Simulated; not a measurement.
# CH₆AlNOZn: trial inputs and their diagnosis

Aim: try 3 inputs for CH₆AlNOZn as typed, read how each ends, and find what has to change.

Computed with an electronic-structure code, Gaussian basis. Level: the settings change from run to run.

### 1 The molecule

An earlier PBE0-D4 in a triple-zeta def2 set relaxation fixed the geometry.

SMILES `[CH3][Zn][O][AlH][NH2]`, 11 atoms, charge 0, spin multiplicity 1.

Atoms are counted from 1 here; the program's logs count them from 0.

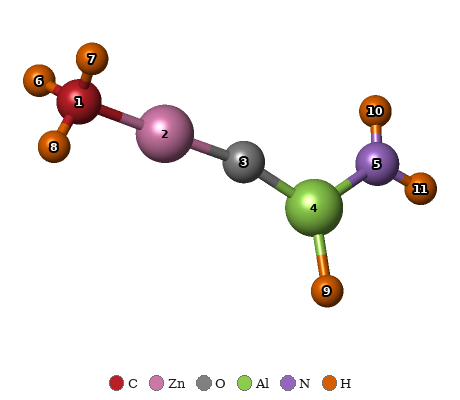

The geometry (carbon red, zinc pink, oxygen grey, aluminium green, nitrogen purple, hydrogen orange); atoms are numbered from 1 in the order of the file.

### 2 Try 1

File in.yaml:

```yaml
crystal:
  periodic: [false, false, false]
  atoms:
    - {symbol: C, position_ang: [-2.026525, -1.918470, 1.702673]}
    - {symbol: Zn, position_ang: [-0.787598, -0.795926, 0.763089]}
    - {symbol: O, position_ang: [0.333682, 0.234461, -0.116027]}
    - {symbol: Al, position_ang: [1.621572, 1.172544, -0.624523]}
    - {symbol: N, position_ang: [1.595864, 1.941082, -2.216554]}
    - {symbol: H, position_ang: [-2.232887, -2.825884, 1.131657]}
    - {symbol: H, position_ang: [-2.970592, -1.395665, 1.868390]}
    - {symbol: H, position_ang: [-1.621054, -2.209377, 2.673713]}
    - {symbol: H, position_ang: [2.897496, 1.409599, 0.281126]}
    - {symbol: H, position_ang: [0.849262, 1.872087, -2.888163]}
    - {symbol: H, position_ang: [2.340779, 2.515549, -2.575382]}
basis:
  gaussian: {orbitals: def2-SVP, fitting: {mean_field: def2-universal-jkfit}, final_grid: {core_spheres: 5, valence_spheres: 4, degree: 11}}
magnetization: {spin_polarized: true, initial_magnetization: 1}
hamiltonian: {xc: {name: B2GP-PLYP}}
accuracy: high
```

Started as:

```bash
> dft run in.yaml --threads 4 --pin off --events-out ev --progress --plain --max-ram 10444MiB
```

What it wrote:

```text
Error: a molecule whose nuclei and cores have a total charge of 70 cannot have a net charge of 0 together with 1 unpaired electrons
```

It took 0.05 s on 4 threads of AMD EPYC 7B13, shared host.

Diagnosis: The program refused the input. The number of unpaired electrons doesn't fit the electron count. Cure: make charge and initial_magnetization agree: an even electron count takes an even number of unpaired electrons.

### 3 Try 2

File in.yaml:

```yaml
crystal:
  periodic: [false, false, false]
  atoms:
    - {symbol: C, position_ang: [-2.026525, -1.918470, 1.702673]}
    - {symbol: Zn, position_ang: [-0.787598, -0.795926, 0.763089]}
    - {symbol: O, position_ang: [0.333682, 0.234461, -0.116027]}
    - {symbol: Al, position_ang: [1.621572, 1.172544, -0.624523]}
    - {symbol: N, position_ang: [1.595864, 1.941082, -2.216554]}
    - {symbol: H, position_ang: [-2.232887, -2.825884, 1.131657]}
    - {symbol: H, position_ang: [-2.970592, -1.395665, 1.868390]}
    - {symbol: H, position_ang: [-1.621054, -2.209377, 2.673713]}
    - {symbol: H, position_ang: [2.897496, 1.409599, 0.281126]}
    - {symbol: H, position_ang: [0.849262, 1.872087, -2.888163]}
    - {symbol: H, position_ang: [2.340779, 2.515549, -2.575382]}
basis:
  gaussian: {orbitals: aug-pcseg-2}
magnetization: {spin_polarized: true, initial_magnetization: 1}
hamiltonian: {xc: {name: wPBEh}}
scf: {lower_state_search: light}
output: {forces: true}
```

Launched as before.

What it wrote:

```text
Error: a molecule whose nuclei and cores have a total charge of 70 cannot have a net charge of 0 together with 1 unpaired electrons
```

Wall time 0.05 s (4 threads of AMD EPYC 7B13, shared host).

**Diagnosis.** Refused before any calculation. The number of unpaired electrons doesn't fit the electron count. Cure: make charge and initial_magnetization agree: an even electron count takes an even number of unpaired electrons.

### 4 Try 3

File in.yaml:

```yaml
crystal:
  periodic: [false, false, false]
  atoms:
    - {symbol: C, position_ang: [-2.026525, -1.918470, 1.702673]}
    - {symbol: Zn, position_ang: [-0.787598, -0.795926, 0.763089]}
    - {symbol: O, position_ang: [0.333682, 0.234461, -0.116027]}
    - {symbol: Al, position_ang: [1.621572, 1.172544, -0.624523]}
    - {symbol: N, position_ang: [1.595864, 1.941082, -2.216554]}
    - {symbol: H, position_ang: [-2.232887, -2.825884, 1.131657]}
    - {symbol: H, position_ang: [-2.970592, -1.395665, 1.868390]}
    - {symbol: H, position_ang: [-1.621054, -2.209377, 2.673713]}
    - {symbol: H, position_ang: [2.897496, 1.409599, 0.281126]}
    - {symbol: H, position_ang: [0.849262, 1.872087, -2.888163]}
    - {symbol: H, position_ang: [2.340779, 2.515549, -2.575382]}
basis:
  gaussian: {orbitals: cc-pVTZ-DK}
magnetization: {spin_polarized: true, initial_magnetization: 1}
hamiltonian: {xc: {name: PBE-QIDH}}
output: {forces: true}
```

The command is unchanged.

What it wrote:

```text
Error: a molecule whose nuclei and cores have a total charge of 70 cannot have a net charge of 0 together with 1 unpaired electrons
```

Run time: 0.05 s. Hardware: 4 threads of AMD EPYC 7B13, shared host.

Diagnosis: The program refused the input. The number of unpaired electrons doesn't fit the electron count. To mend it, make charge and initial_magnetization agree: an even electron count takes an even number of unpaired electrons.

### 5 Summary

```
try                level    ended                                                            cause    time
  1   B2GP-PLYP/def2-SVP  refused  the number of unpaired electrons doesn't fit the electron count  0.05 s
  2    wPBEh/aug-pcseg-2  refused  the number of unpaired electrons doesn't fit the electron count  0.05 s
  3  PBE-QIDH/cc-pVTZ-DK  refused  the number of unpaired electrons doesn't fit the electron count  0.05 s
```

3 refused. A refusal costs next to no computing time.
